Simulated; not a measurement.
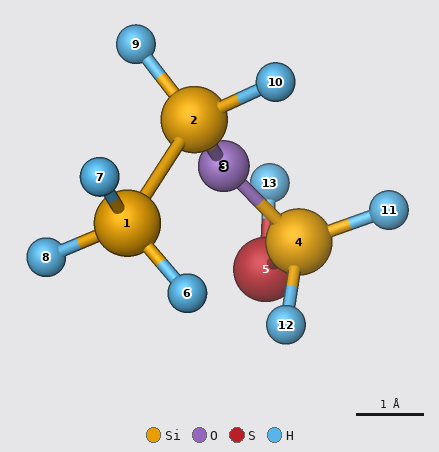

Si3H8SO (coarse preliminary run), before the relaxation. The picture is a ball-and-stick view, seen from a free direction.

The start comes from a force field.

These are results of RKS PBE-D4/def2-SVP, not measurements.

The input:
```yaml
crystal:
  periodic: [false, false, false]
  atoms:
    - {symbol: Si, position_ang: [-2.391800, -0.170100, 0.159500]}
    - {symbol: Si, position_ang: [-0.594200, 1.237200, -0.153100]}
    - {symbol: O, position_ang: [0.749600, 0.359600, -0.460900]}
    - {symbol: Si, position_ang: [1.829500, -0.717800, 0.327600]}
    - {symbol: S, position_ang: [3.105100, -1.543100, -1.129300]}
    - {symbol: H, position_ang: [-2.211900, -1.019100, 1.302600]}
    - {symbol: H, position_ang: [-3.630600, 0.688700, 0.425500]}
    - {symbol: H, position_ang: [-2.644500, -0.941700, -1.067600]}
    - {symbol: H, position_ang: [-0.809900, 2.180800, -1.252100]}
    - {symbol: H, position_ang: [-0.363300, 2.067000, 1.086500]}
    - {symbol: H, position_ang: [2.516400, -0.039700, 1.412600]}
    - {symbol: H, position_ang: [0.948300, -1.806600, 0.923500]}
    - {symbol: H, position_ang: [3.517800, -0.329900, -1.559900]}
basis:
  gaussian: {orbitals: def2-SVP}
hamiltonian: {xc: pbe, dispersion: d4}
relax: {f_tol: 0.03, max_steps: 200}
```

Launched with:
```bash
dft run in.yaml --threads 4 --pin off --events-out ev --progress --plain --max-ram 10444MiB
```

Question: What does the optimiser find from here?

Answer: The atom that moves furthest after the best rigid fit is S5 (1.38 Å). Largest moves by element: S 1.38 Å, O 1.32 Å, H 1.06 Å, Si 0.34 Å. Near-neighbour distances that change, for instance: Si1–H6 1.435 → 1.507 Å, Si2–O3 1.634 → 1.693 Å, Si1–Si2 2.304 → 2.359 Å, Si4–S5 2.105 → 2.160 Å. Among the angles between lasting bonds that change: Si2–O3–Si4 140.1° → 133.2°, S5–Si4–H12 110.0° → 103.6°, O3–Si4–H12 105.3° → 111.3°. Among other motions, groups turn about O3–Si4 by about 130°, Si2–O3 by about 115°. After 29 accepted moves (31 points after the start) the energy has fallen by 7.78 kcal/mol. The largest force component goes from 2.1 to 0.019 eV/Å. The line search rejected the trial steps at points 10, 29 of the run, counted from 0. The forces were under the threshold at step 6 (counted from 0), but the run went on from there. Cost: 52 s on 4 threads of Arm Neoverse V1, on a shared host.

Step by step:

```csv
step,"E − E(0), kcal/mol","largest force component, eV/Å",note
0,0.00,2.0766,
1,-4.92,1.0954,
2,-5.61,0.3347,
3,-5.83,0.2850,
4,-5.87,0.2180,
5,-5.93,0.0439,
6,-5.97,0.0157,
7,-5.98,0.1099,
8,-6.00,0.0342,
9,-6.02,0.0256,
10,-5.98,0.2150,rejected
11,-6.09,0.0623,
12,-6.12,0.1209,
13,-6.14,0.1277,
14,-6.37,0.0529,
16,-6.64,0.2976,
17,-6.83,0.1996,
18,-6.99,0.1689,
19,-7.14,0.1313,
20,-7.23,0.1090,
21,-7.33,0.1636,
22,-7.43,0.1279,
23,-7.55,0.1755,
24,-7.59,0.1989,
25,-7.65,0.1531,
27,-7.74,0.0915,
28,-7.75,0.0719,
29,-7.72,0.1137,rejected
30,-7.77,0.0165,
31,-7.78,0.0195,
```

The structure at the end:

```xyz
13

Si   -2.1783   -0.2370    0.0177
Si   -0.4629    1.3784    0.1305
O     0.9470    0.7146    0.7909
Si    1.7691   -0.7190    0.5283
S     1.8274   -1.2399   -1.5668
H    -2.5000   -0.7555    1.3954
H    -3.4225    0.3785   -0.5696
H    -1.7509   -1.3950   -0.8443
H    -0.1802    1.9366   -1.2409
H    -0.8641    2.5144    1.0297
H     3.1440   -0.5342    1.0921
H     1.0569   -1.8808    1.1607
H     2.6350   -0.1957   -1.9089
```

The end point in the same view:

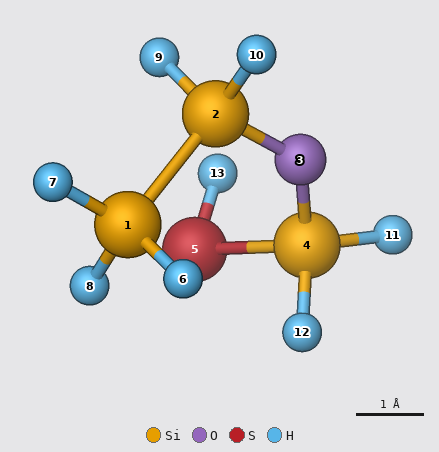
